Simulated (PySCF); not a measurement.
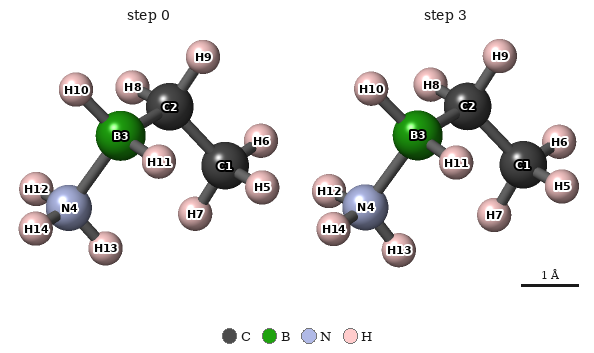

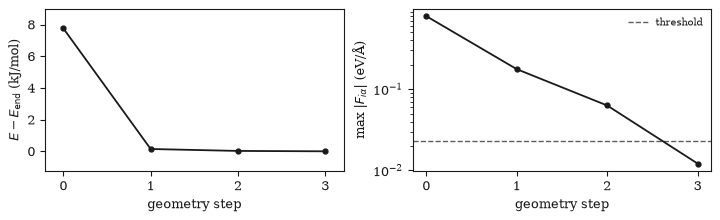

First and last geometry of a relaxation of C₂H₁₀BN, with the history of the run. The picture is a ball-and-stick view, seen at a tilt.

The start comes from GFN2-xTB.

The calculation used PBE0-D3(BJ)/def2-SVP geometry optimisation, gas phase in PySCF. 

Question: Did the run converge, and what did it change?

Answer: It converged. The energy falls by 7.76 kJ/mol in 3 geometry steps. Largest force component: 0.79 eV/Å at the start, 0.012 eV/Å at the end. H12 moves most after the best rigid fit: 0.088 Å. By element the largest moves are H 0.088 Å, B 0.034 Å, C 0.026 Å, N 0.016 Å. Near-neighbour distances that change, for instance: B3–H10 1.193 → 1.229 Å, C1–H7 1.092 → 1.107 Å, C1–H5 1.088 → 1.103 Å, C2–B3 1.627 → 1.614 Å. Bond angles that change, for instance: B3–N4–H13 107.2° → 110.9°, B3–N4–H12 108.3° → 111.1°, H12–N4–H14 110.5° → 108.0°. The run took of the order of 13 core-seconds on a shared host.

| step | E − E(0), kJ/mol | largest force component, eV/Å |
| --- | --- | --- |
| 0 | 0.00 | 0.7930 |
| 1 | -7.61 | 0.1765 |
| 2 | -7.74 | 0.0630 |
| 3 | -7.76 | 0.0121 |
